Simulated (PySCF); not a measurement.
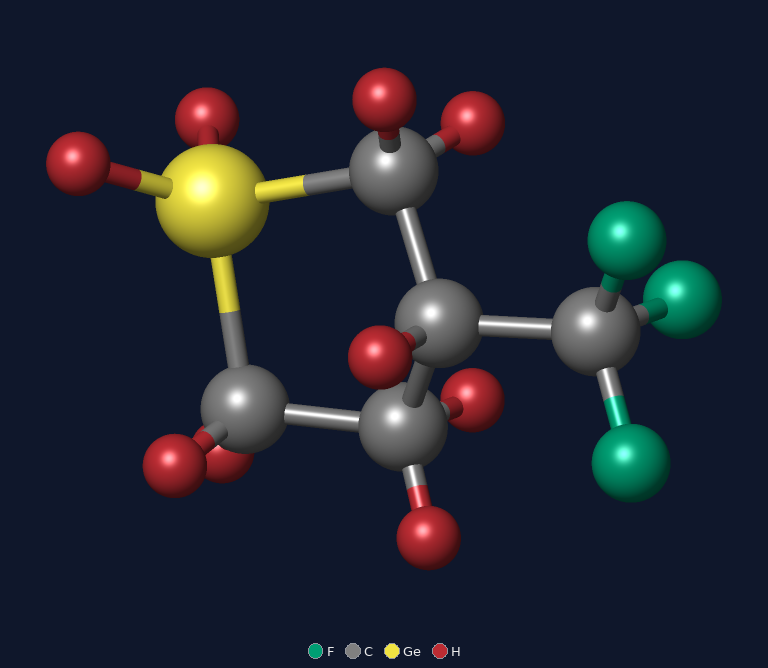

The picture comes from a calculation with PySCF.

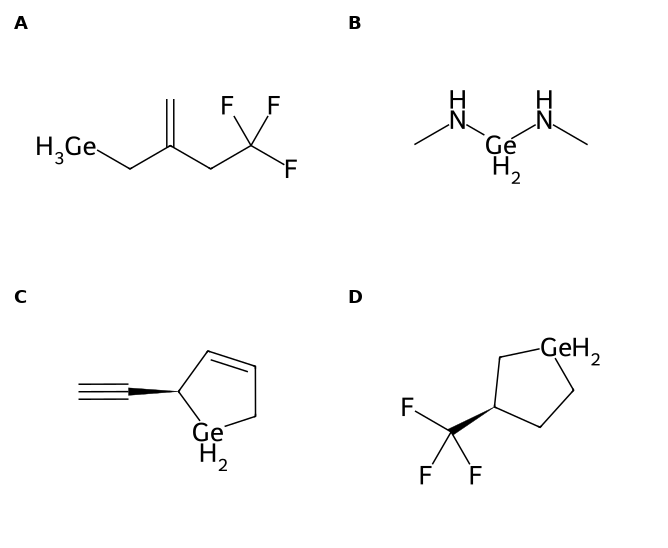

### Which structural formula matches the 3D model?

D, `FC(F)(F)[C@@H]1C[CH2][GeH2][CH2]1`.

Cost: 4 timed runs behind this (inputs of 15 to 18 atoms) needed 77 s to 4 min of wall time each, on one thread of Arm Neoverse V1 or Arm Neoverse V2. The hosts were shared with other jobs.
